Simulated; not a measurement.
# Calculations on C₂H₈SSi

### Relaxation

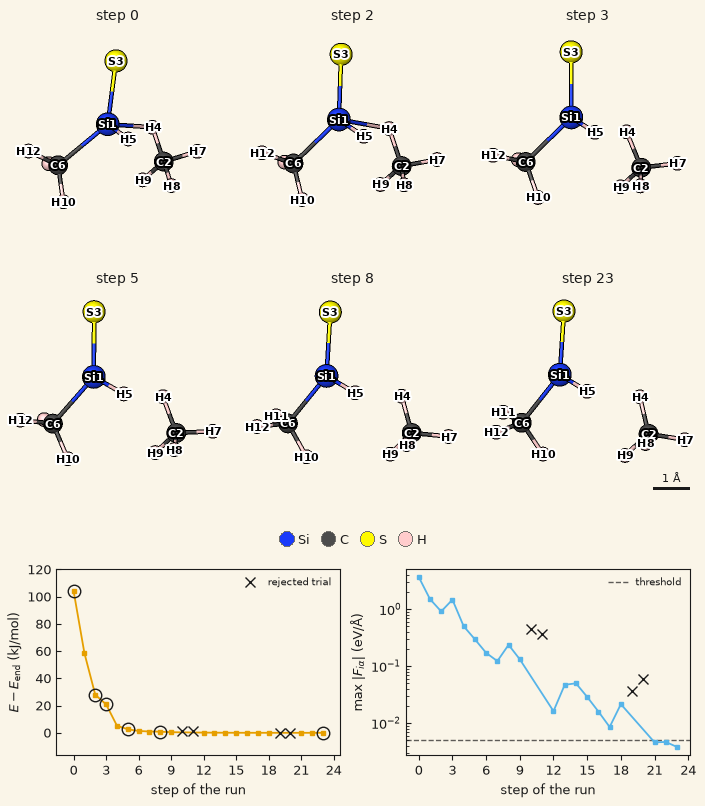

Frames of a relaxation of C2H8SSi (started from a transition state, displaced along its imaginary mode), marked on the history of the run. The picture is a ball-and-stick view, seen at a tilt.

These are results of RKS PBE0-D4/def2-TZVP, not measurements. (force threshold 0.005 eV/Å; at most 200 steps)

### What happens along the run?

Over 19 accepted moves (23 points after the start) the energy falls by 104.1 kJ/mol. Largest force component: 3.7 eV/Å at the start, 0.0038 eV/Å at the end. The line search rejected the trial steps at points 10, 11, 19, 20 of the run, counted from 0. H7 moves most after the best rigid fit: 0.89 Å. By element the largest moves are H 0.89 Å, S 0.81 Å, Si 0.69 Å, C 0.54 Å. Near-neighbour distances that change, for instance: Si1–H4 1.739 → 3.019 Å, Si1–C2 2.274 → 3.499 Å, C2–H4 1.028 → 1.091 Å, C2–H8 1.141 → 1.091 Å. Bonds break, among them: Si1–H4 (1.74 → 3.02 Å). Among the angles between lasting bonds that change: H4–C2–H7 92.1° → 108.9°, H4–C2–H8 126.5° → 110.2°, Si1–C6–H10 115.6° → 110.0°. Among other motions, groups turn about Si1–C6 by about 25°. Cost: 43 s on 4 threads of Intel Xeon Platinum 8488C, with other jobs on the host. From step 0 to 2: S3 moves most (0.39 Å), energy −76.1 kJ/mol. From step 2 to 3: S3 moves most (0.20 Å), energy −7.04 kJ/mol. From step 3 to 5: Si1 moves most (0.25 Å), energy −18.3 kJ/mol. From step 5 to 8: H4 moves most (0.21 Å), energy −1.77 kJ/mol. From step 8 to 23: H atoms move most (0.27 Å), energy −0.83 kJ/mol.

```
step  E − E(0), kJ/mol  largest force component, eV/Å      note
   0              0.00                         3.6855          
   1            -45.65                         1.5108          
   2            -76.12                         0.9154          
   3            -83.16                         1.4735          
   4            -98.85                         0.5039          
   5           -101.46                         0.2966          
   6           -102.71                         0.1714          
   7           -103.10                         0.1228          
   8           -103.23                         0.2371          
   9           -103.61                         0.1319          
  10           -102.49                         0.4521  rejected
  11           -103.04                         0.3688  rejected
  12           -103.91                         0.0162          
  13           -103.96                         0.0470          
  14           -104.00                         0.0500          
  15           -104.03                         0.0288          
  16           -104.05                         0.0159          
  17           -104.05                         0.0085          
  18           -104.05                         0.0215          
  19           -104.05                         0.0362  rejected
  20           -104.04                         0.0587  rejected
  21           -104.06                         0.0046          
  22           -104.06                         0.0047          
  23           -104.06                         0.0038
```

### Relaxation

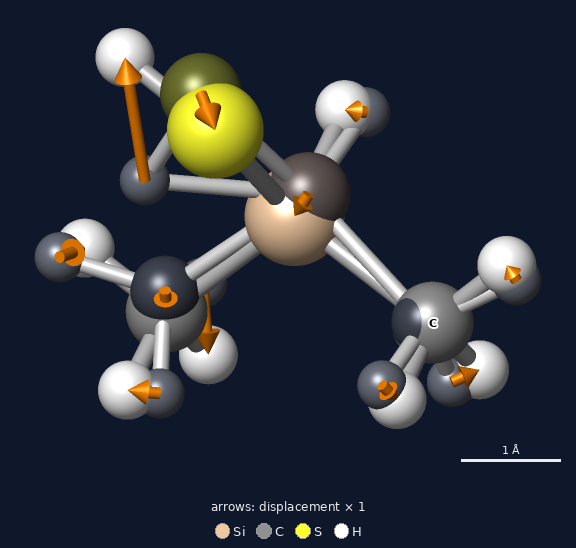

This is a relaxation of C2H8SSi (started from a transition state, displaced along its imaginary mode). The starting structure is drawn faded, the final one solid; orange arrows show the displacements, at their true length. The two geometries are superimposed by the best rigid fit.

A ball-and-stick model, seen from a free direction.

Theory: RKS PBE0-D4/def2-TZVP. Set-up: force threshold 0.005 eV/Å; at most 200 steps.

Atoms of which element are displaced furthest, and by how much?

Answer. Hydrogen: up to 1.41 Å, against 0.46 Å for sulfur.

What did the optimiser do to the structure, and how much energy did it gain?

Answer. The largest move after the best rigid fit is that of an H atom, 1.41 Å. By element the largest moves are H 1.41 Å, S 0.46 Å, C 0.30 Å, Si 0.28 Å. Near-neighbour distances that change, for instance: H–Si 1.730 → 2.632 Å, H–S 1.452 → 1.343 Å, S–Si 2.085 → 2.150 Å, C–Si 1.930 → 1.866 Å. Bond angles that change, for instance: Si–S–H 55.1° → 95.0°, Si–C–H 94.4° → 110.4°, Si–C–H 126.6° → 111.1°. Among other motions, groups turn about S–Si by about 60°, C–Si by about 35°. After 16 accepted moves (18 points after the start) the energy has fallen by 1.639 eV. Largest force component: 2.1 eV/Å at the start, 0.0036 eV/Å at the end. The line search rejected the trial steps at points 7, 12 of the run, counted from 0.

### Reaction

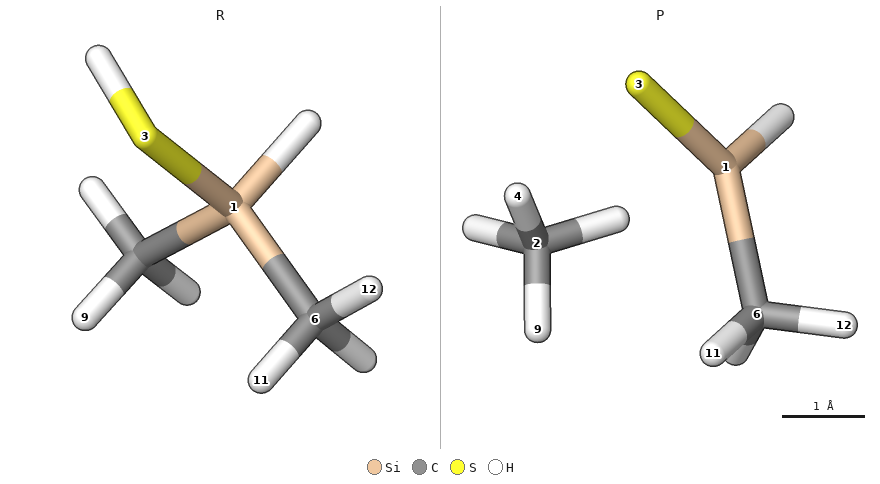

Reactant (R) and product (P) of one elementary step of C$_{2}$H$_{8}$SSi. A stick model, seen from a free direction.

Stationary points at PBE0-D4/def2-TZVP, single-point energies with wB97X-V, r2SCAN0-D4, BHLYP-D4 (def2-TZVPP where no basis is named). The energies are electronic, without zero-point or thermal terms, and both ends are the minima reached downhill from the saddle, with any fragments still in contact.

R:
```xyz
12

Si   -0.3395    0.3810    0.0152
C     1.5223    0.4384   -0.1017
S    -1.2410    0.3566   -1.9363
H    -0.7278    1.5382   -2.3162
H    -0.8142    1.5838    0.7552
C    -0.9405   -1.1716    0.8555
H     1.8564    1.3374   -0.6247
H     1.9671    0.4459    0.8978
H     1.9027   -0.4305   -0.6436
H    -0.5349   -1.2343    1.8687
H    -0.6203   -2.0599    0.3057
H    -2.0301   -1.1850    0.9244
```

P:
```xyz
12

Si   -1.5622    0.4019   -0.0545
C     1.8991    0.6466   -0.5028
S    -2.2619    0.6856   -1.8442
H     1.1648    0.7397   -1.3043
H    -1.3137    1.5111    0.9059
C    -1.1553   -1.2192    0.7442
H     2.8170    1.1507   -0.8041
H     1.5234    1.1156    0.4080
H     2.1091   -0.4066   -0.3170
H    -0.1325   -1.1993    1.1312
H    -1.2658   -2.0438    0.0403
H    -1.8219   -1.3823    1.5972
```

What is the transition state like, and how high is the barrier?

Answer. Counted by bonded pieces, R holds C₂H₈SSi and P holds CH₄ + CH₄SSi. From R over the saddle to P, a bond forms: C2–H4 (3.34 → 1.36 → 1.09 Å). Bonds break: Si1–C2 (1.87 → 2.10 → 3.50 Å), S3–H4 (1.34 → 1.82 → 3.47 Å). The saddle has one imaginary mode, 1233i cm⁻¹. With wB97X-V the barrier is 56.6 kcal/mol from R and 30.9 kcal/mol from P, and P lies 25.7 kcal/mol above R.

| level | barrier from R (kcal/mol) | barrier from P (kcal/mol) | P less R (kcal/mol) |
| --- | --- | --- | --- |
| wB97X-V | 56.6 | 30.9 | 25.7 |
| r2SCAN0-D4 | 52.5 | 27.7 | 24.9 |
| BHLYP-D4 | 59.3 | 35.7 | 23.6 |

Saddle geometry:

```xyz
12

Si   -0.7414    0.4730   -0.0490
C     1.3346    0.5341   -0.3745
S    -1.3382    0.8018   -1.9586
H     0.3566    0.7350   -1.2924
H    -0.8708    1.5571    0.9625
C    -0.9180   -1.1810    0.7747
H     1.9198    1.1235   -1.0897
H     1.5113    1.0052    0.5967
H     1.6830   -0.4970   -0.3905
H    -0.3195   -1.2542    1.6857
H    -0.6469   -1.9855    0.0894
H    -1.9704   -1.3120    1.0457
```

The saddle point in the same view, with dashed sticks for the bonds that form or break:

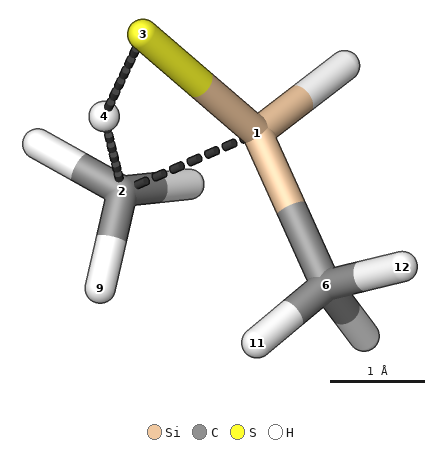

### Path

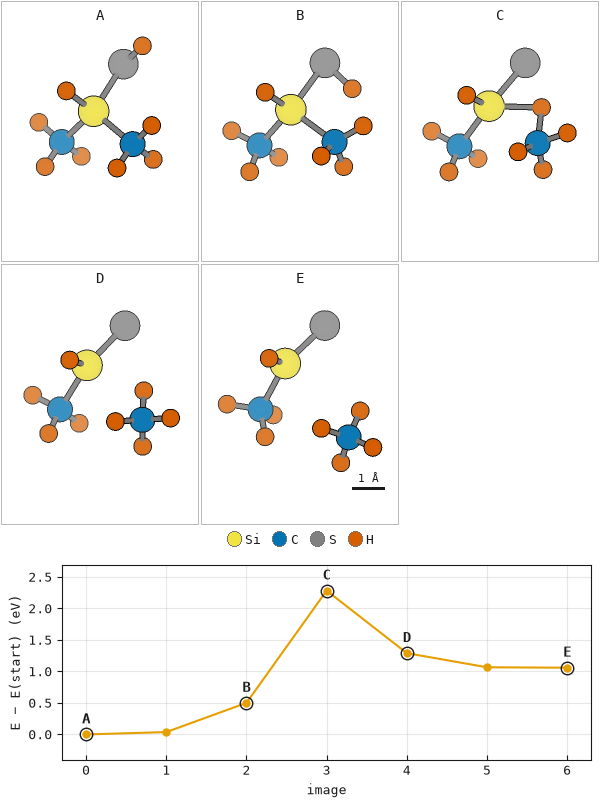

NEB run on C2H8SSi. Images are numbered from 0 (start) to 6 (end). Frames A to E are images 0, 2, 3, 4, 6. A ball-and-stick model, seen from a free direction.

Theory: RKS PBE0-D4/def2-SVP. Set-up: 5 movable images; climbing image.

**Read off the barrier and say what moves.**

Breaking: H–S (1.34 → 3.47 Å), C–Si (1.87 → 3.50 Å). Forming: C–H (3.34 → 1.09 Å). The energy climbs by 2.28 eV to image 3 and then falls by 1.22 eV, so the end point sits at +1.06 eV. The band converged in 13 iterations. The largest component of the band force went from 3.4 to 0.023 eV/Å. The climbing image converged on the top of the path. The largest force component is 0.29 eV/Å at the start and 0.31 eV/Å at the end; unless such forces sit on atoms held in place, that end is no minimum, and the barrier measured from it can be far off.
